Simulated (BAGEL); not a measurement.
**HF/3-21G (density fitting with qzvpp-jkfit) run of SiHSBr (SMILES S[Si]Br)**

Aim: the vertical ionisation energy of SiHSBr at HF/3-21G (density fitting with qzvpp-jkfit), from 2 runs. 

The results are computed with BAGEL 1.2.2.

## Step 1: The molecule

SiHSBr has 4 atoms, charge 0, and is taken as a singlet. As SMILES, `S[Si]Br`. The shape is that of a PBE0-D4/def2-TZVP optimisation.

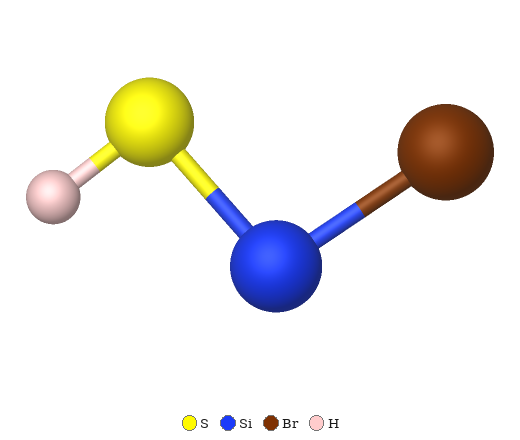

Viewed from a chosen angle; sulfur yellow, silicon blue, bromine brown, hydrogen pink.

## Step 2: The energy at HF/3-21G (density fitting with qzvpp-jkfit)

The input, hf.json:

```json
{ "bagel": [

{
  "title": "molecule",
  "basis": "3-21g",
  "df_basis": "qzvpp-jkfit",
  "angstrom": true,
  "geometry": [
    { "atom": "S", "xyz": [      -0.100100,       0.958900,      -0.584700 ] },
    { "atom": "Si", "xyz": [      -0.298800,      -0.908900,       0.423800 ] },
    { "atom": "Br", "xyz": [       1.856500,      -1.105400,       1.067300 ] },
    { "atom": "H", "xyz": [      -1.402100,       0.995100,      -0.926700 ] }
  ]
},

{ "title": "hf" },

{ "title": "print", "file": "orbitals.molden", "orbitals": true }

]}
```

The run is started by

```
BAGEL_NUM_THREADS=1 BAGEL hf.json > hf.out
```

The program printed:

```text
* using 1 threads per process

  ===============================================================
  ===============================================================

  *** Geometry ***

  { "atom" : "S", "xyz" : [     -0.189162,      1.812058,     -1.104923 ] },
  { "atom" : "Si", "xyz" : [     -0.564650,     -1.717572,      0.800866 ] },
  { "atom" : "Br", "xyz" : [      3.508277,     -2.088903,      2.016905 ] },
  { "atom" : "H", "xyz" : [     -2.649585,      1.880466,     -1.751209 ] },

  Number of auxiliary basis functions:      540

  Since a DF basis is specified, we compute 2- and 3-index integrals:
    o Being stored without compression. Storage requirement is 0.011 GB

  Number of basis functions:       50
  Number of electrons      :       66

    * METHOD: MOLECULE                             0.22

  *** RHF ***

  === Nuclear Repulsion ===
   273.9404626208

      * DIIS with orbital gradients will be used.

  === RHF iteration (3-21g) ===
      0      -3243.55289866          0.01004322           0.07
      1      -3243.60342517          0.00428220           0.07
      2      -3243.61243539          0.00061153           0.07
      3      -3243.61287965          0.00021632           0.06
      4      -3243.61293956          0.00007973           0.06
      5      -3243.61294838          0.00002029           0.06
      6      -3243.61294885          0.00000543           0.07
      7      -3243.61294888          0.00000145           0.07
      8      -3243.61294888          0.00000040           0.07
      9      -3243.61294888          0.00000017           0.07
     10      -3243.61294888          0.00000006           0.07
     11      -3243.61294888          0.00000002           0.07
     12      -3243.61294888          0.00000001           0.07
    * SCF iteration converged.

    * Permanent dipole moment:
           (    1.118174,     0.266947,     0.124974) a.u.

    * METHOD: HF                                   1.03

    * METHOD: PRINT                                0.00

  ===============================================================
```

Run time: 1.4 s. Hardware: 1 thread of Arm Neoverse V2, shared host; peak memory 0.092 GiB.

## Step 3: The doublet cation

The input, input.json:

```json
{ "bagel": [

{
  "title": "molecule",
  "basis": "3-21g",
  "df_basis": "qzvpp-jkfit",
  "angstrom": true,
  "geometry": [
    { "atom": "S", "xyz": [      -0.100100,       0.958900,      -0.584700 ] },
    { "atom": "Si", "xyz": [      -0.298800,      -0.908900,       0.423800 ] },
    { "atom": "Br", "xyz": [       1.856500,      -1.105400,       1.067300 ] },
    { "atom": "H", "xyz": [      -1.402100,       0.995100,      -0.926700 ] }
  ]
},

{
  "title": "uhf",
  "charge": 1,
  "nopen": 1
},

{
  "title": "print",
  "file": "orbitals.molden",
  "orbitals": true
}

]}
```

The run is started by

```
BAGEL_NUM_THREADS=1 BAGEL input.json > input.out
```

The program printed:

```text
* using 1 threads per process

  ===============================================================
  ===============================================================

  *** Geometry ***

  { "atom" : "S", "xyz" : [     -0.189162,      1.812058,     -1.104923 ] },
  { "atom" : "Si", "xyz" : [     -0.564650,     -1.717572,      0.800866 ] },
  { "atom" : "Br", "xyz" : [      3.508277,     -2.088903,      2.016905 ] },
  { "atom" : "H", "xyz" : [     -2.649585,      1.880466,     -1.751209 ] },

  Number of auxiliary basis functions:      540

  Since a DF basis is specified, we compute 2- and 3-index integrals:
    o Being stored without compression. Storage requirement is 0.011 GB

  Number of basis functions:       50
  Number of electrons      :       66

    * METHOD: MOLECULE                             0.22

  *** Open-shell HF ***

  === Nuclear Repulsion ===
   273.9404626208

      * DIIS with orbital gradients will be used.

  === UHF iteration (3-21g) ===
      0      -3243.16534250          0.02511632           0.14
      1      -3243.25042113          0.01610847           0.14
      2      -3243.27341509          0.00846129           0.14
      3      -3243.28278990          0.00093949           0.14
      4      -3243.28335594          0.00045578           0.14
      5      -3243.28348836          0.00017903           0.14
      6      -3243.28351653          0.00009676           0.14
      7      -3243.28352931          0.00005747           0.14
      8      -3243.28353615          0.00002660           0.14
      9      -3243.28353751          0.00001498           0.14
     10      -3243.28353795          0.00000957           0.14
     11      -3243.28353812          0.00000558           0.14
     12      -3243.28353819          0.00000324           0.14
     13      -3243.28353821          0.00000192           0.14
     14      -3243.28353821          0.00000081           0.14
     15      -3243.28353821          0.00000041           0.14
     16      -3243.28353822          0.00000021           0.14
     17      -3243.28353822          0.00000009           0.14
     18      -3243.28353822          0.00000005           0.13
     19      -3243.28353822          0.00000003           0.14
     20      -3243.28353822          0.00000002           0.14
     21      -3243.28353822          0.00000001           0.14
    * SCF iteration converged.

    * S^2 (UHF) is 0.7747

    * Permanent dipole moment:
           (    2.643541,     0.272317,     0.498611) a.u.

    * METHOD: UHF                                  3.17

    * METHOD: PRINT                                0.00

  ===============================================================
```

Run time: 3.6 s. Hardware: 1 thread of Arm Neoverse V2, shared host; peak memory 0.093 GiB.

## Step 4: Results

At HF/3-21G (density fitting with qzvpp-jkfit):

| quantity | value |
| --- | --- |
| singlet SiHSBr: total energy | -3243.61295 Eh |
| singlet SiHSBr: dipole moment | 2.94 D |
| singlet SiHSBr: HOMO energy | -9.70 eV |
| singlet SiHSBr: LUMO energy | -0.08 eV |
| singlet SiHSBr: HOMO–LUMO gap | 9.62 eV |
| doublet cation: total energy | -3243.28354 Eh |
| doublet cation: ⟨S²⟩ | 0.775 |
| vertical ionisation energy (to the doublet cation) | 8.964 eV |

**Reading.** The vertical ionisation energy comes to 8.96 eV (865 kJ/mol). The negative HOMO energy of the first species, 9.70 eV, lies 0.74 eV above that difference.
